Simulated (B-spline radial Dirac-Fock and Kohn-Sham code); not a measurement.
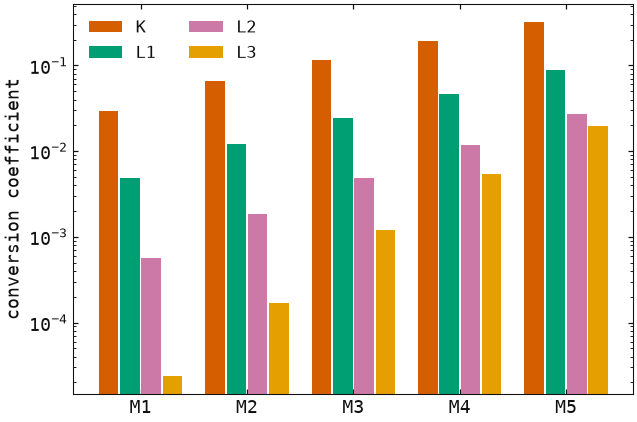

Internal conversion coefficients by shell for magnetic multipoles at a transition energy of 1000 keV (K and L shells). The figure is for protactinium (Z = 91). Level of theory: a Dirac–Hartree–Slater potential of the neutral atom, no hole, surface-current nucleus; calculated with a radial B-spline solver.

Q: How does the sum of the shells shown change with multipole order?

A: From 0.0348 for M1 to 0.457 for M5.

Q: Which of the shells shown converts most for M2?

A: K, with α = 0.0662 out of 0.0805 for those shown.

Q: What are the L1 : L2 : L3 ratios for M2?

A: 72.9 : 11.0 : 1.
